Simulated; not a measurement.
**C2H5AlN2O: density, localisation and related maps**

| atom | x (Å) | y (Å) | z (Å) |
| --- | --- | --- | --- |
| C | 0.8630 | -1.4227 | -1.1225 |
| N | 0.9246 | -0.3737 | -0.4106 |
| C | -0.2362 | 0.2146 | 0.1456 |
| O | -1.4599 | -0.2604 | -0.3358 |
| N | -0.1977 | 1.6656 | 0.1887 |
| Al | 0.0213 | 1.1832 | 1.8431 |
| H | -0.0807 | -1.9325 | -1.3876 |
| H | 1.7920 | -1.8583 | -1.5149 |
| H | -1.5732 | -1.1649 | -0.0236 |
| H | -0.1773 | 2.1876 | -0.6808 |
| H | 0.1894 | 1.7046 | 3.3189 |

The calculation used RKS PBE0/def2-SVP.

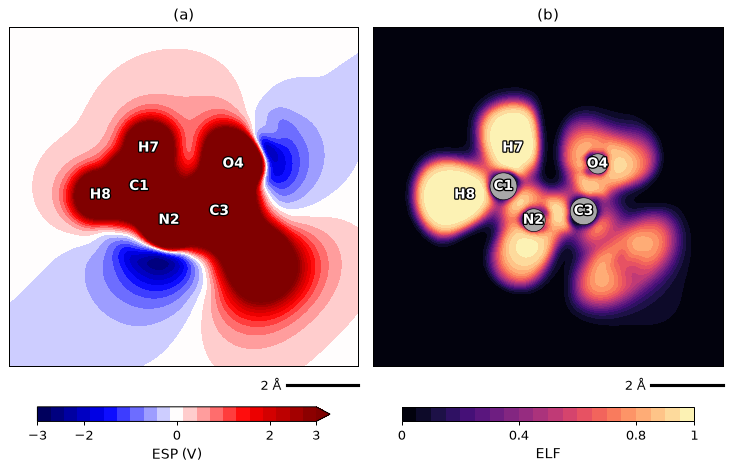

Figure 1. (a) electrostatic potential; (b) electron localisation function on the plane of atoms N2, C1 and H7. Grey discs cover the atomic cores in the ELF map.

Q: Describe what can be read from this map.

A:
- The plane passes through C, N, O and H nuclei.
- C–N (1.27 Å): the ELF peaks at about 0.90 between the atoms; a short, multiple covalent bond.
- C–O (1.40 Å): the ELF peaks at about 0.90 between the atoms; a polar covalent bond.
- C–N (1.42 Å): the ELF peaks at about 0.95 between the atoms; a covalent bond.
- The ELF also peaks beside N2 and O4, away from the bonds: lone-pair regions.
- In this plane, outside the dense part of the molecule, the potential is most negative (−2.7 V) near N2.

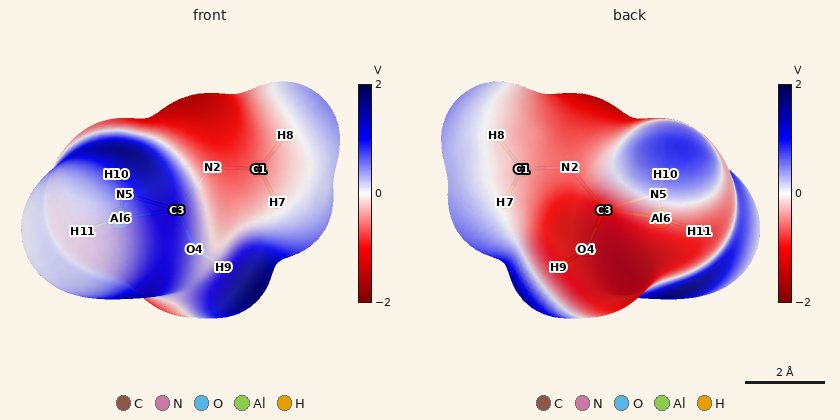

Figure 2. The molecular electrostatic potential painted on the density surface at 0.001 e/bohr³, seen from the front and from behind; red is negative and blue positive.

Q: Where is the surface potential most negative and most positive?

A: The most negative region (about −1.5 V) lies over N2 and O4, the most positive (about +1.8 V) over Al6 and H9.

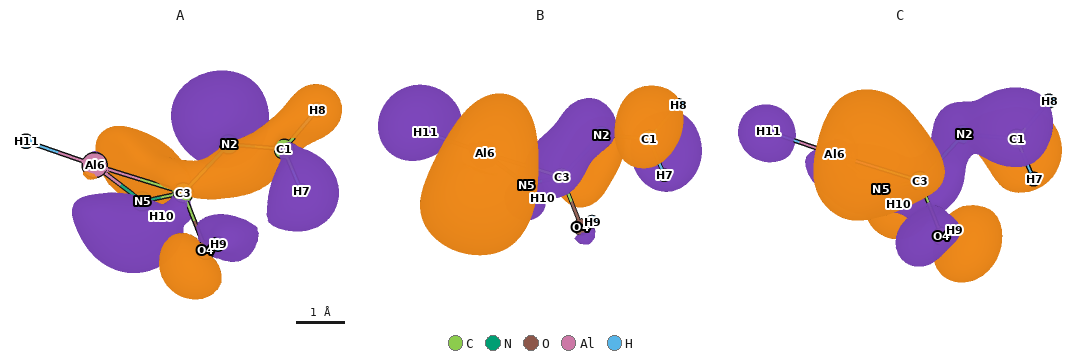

Figure 3. Three frontier orbitals at ±0.08 Å⁻³ᐟ² (orange and purple are the two phases), in no order.

Q: Order the three orbitals by energy and name them.

A: A is the HOMO−1 (−6.90 eV). By Hirshfeld shares it lies mainly on N2 (about 40 %), N5 (about 25 %), O4 (about 10 %) and C1 (about 5 %); largely a combination of lone pairs on N2, N5 and O4. C is the HOMO (−6.03 eV). Its weight (Hirshfeld) is mainly on C3 (about 25 %), Al6 (about 25 %), O4 (about 15 %), C1 (about 10 %), N5 (about 10 %) and N2 (about 5 %). B is the LUMO (−1.01 eV). Its weight (Hirshfeld) is mainly on Al6 (about 50 %), C1 (about 15 %), H11 (about 10 %), C3 (about 10 %) and N2 (about 10 %).

Q: What is the HOMO–LUMO gap?

A: 5.02 eV between the orbital energies.

The PBE0/def2-SVP relaxation behind this (11 atoms in its input) needed 54 s of wall time on 2 threads of AMD EPYC 7R13 (Zen 3), with a peak memory of 0.28 GiB. Command: `dft run input.yaml --threads 2 --pin off --max-ram 3072MiB --backend cpu --events-out ev --progress --plain --runs-dir out`. The host was shared, and the program was a development build.
